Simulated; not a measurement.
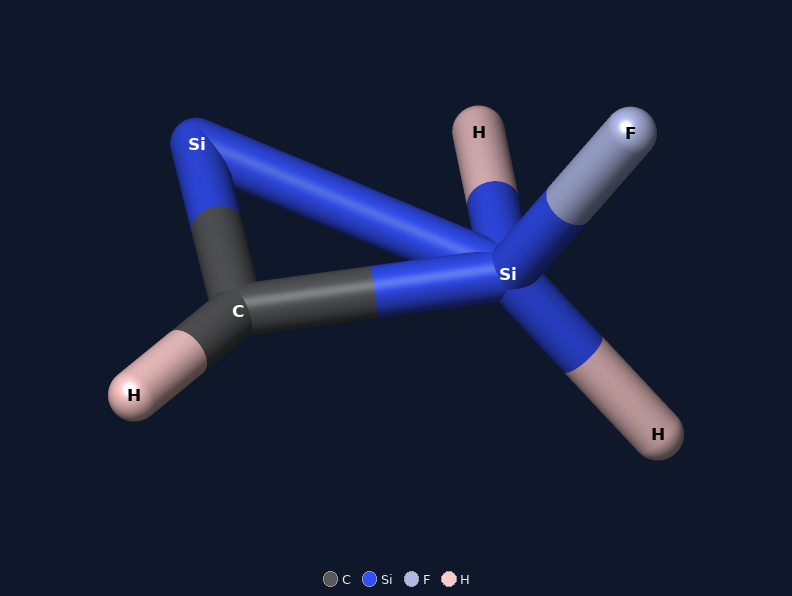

The computed structure is the end point of a PBE0-D4/def2-TZVP optimisation. No frequency run is at hand to confirm it as a minimum. Properties computed with RKS PBE0-D4/def2-TZVPP.

Computed properties:

The species is CH3FSi2.
- HOMO energy (Kohn–Sham orbital): −7.26 eV
- LUMO energy (Kohn–Sham orbital): −1.60 eV
- HOMO–LUMO gap: 5.66 eV
- dispersion correction: −13.9 kJ/mol

Cost: the PBE0-D4/def2-TZVPP run behind this (7 atoms in its input) took 1.9 s (wall time) on 2 threads of Intel Xeon Platinum 8488C. The host was shared, so the time is rough. The program was a development build.
